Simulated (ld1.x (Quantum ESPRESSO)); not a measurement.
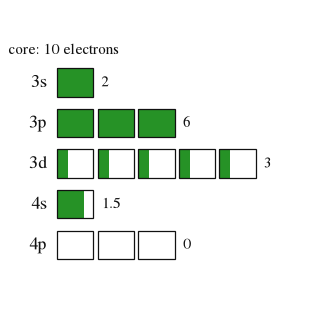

Fig. 1: The valence shells of the reference configuration: a box for each of the 2l + 1 orbitals, shaded by the share of the shell that is filled, with the electron count at the right. The shells are those of the unaltered input.

# Pseudopotential generation for V

- system: vanadium (V, Z = 23), core [Ne], reference valence 3s2 3p6 3d3 4s1.5 4p0 (an ion of charge +0.5), valence charge 13. (This line and the method describe the unaltered input from which the odd one was made.)
- method: PAW potential, PBEsol, fully relativistic, made with ld1.x (Quantum ESPRESSO) 7.5

The input:
```
 &input
   title='V', zed=23., rel=2, dft='PBESOL', iswitch=3, latt=1,
   config='[Ar] 3d3 4s1.5 4p0', rel_dist='average',
   nld=5, rlderiv=2.50, eminld=-7.0, emaxld=5.0, deld=0.02
 /
 &inputp
   pseudotype=3, lpaw=.true., tm=.true., lloc=-1, rcloc=1.80,
   nlcc=.true., new_core_ps=.true., rcore=0.85,
   which_augfun='PSQ', rmatch_augfun_nc=.true.,
   file_pseudopw='V.UPF', file_wfcaegen='ae.wfc', file_wfcncgen='nc.wfc', file_beta='beta', file_chi='chi', file_wfcusgen='us.wfc'
 /
6
3S  1  0   2.00   0.00  1.25  1.35  0.0
4S  2  0   1.50   0.00  1.25  1.35  0.0
3P  2  1   6.00   0.00  1.40  1.80  0.0
4P  3  1   0.00   0.00  1.40  1.80  0.0
3D  3  2   3.00   0.00  1.65  2.30  0.0
3D  3  2   0.00   0.25  1.65  2.30  0.0
 &test
   configts(1)='3s2 3p6 3d3 4s1.5 4p0'
 /
```

Command:
```bash
ld1.x < V.in > V.out
```

The program's output:
```
     Program LD1 v.7.5

 %%%%%%%%%%%%%%%%%%%%%%%%%%%%%%%%%%%%%%%%%%%%%%%%%%%%%%%%%%%%%%%%%%%%%%%%%%%%%%
     Error in routine ld1_readin (1):
     Latter correction not implemented in PAW
 %%%%%%%%%%%%%%%%%%%%%%%%%%%%%%%%%%%%%%%%%%%%%%%%%%%%%%%%%%%%%%%%%%%%%%%%%%%%%%

     stopping ...
```

What the run reported:

| quantity | value |
| --- | --- |
| outcome | refused by the program |
| hardware | 1 CPU thread, shared host |

What went wrong:

One thing in this input was made wrong on purpose: Latter correction switched on. The generator stopped with the message “ld1_readin: Latter correction not implemented in PAW”.

The run behind this lasted 0.02 s of wall time on one thread (processor not recorded).
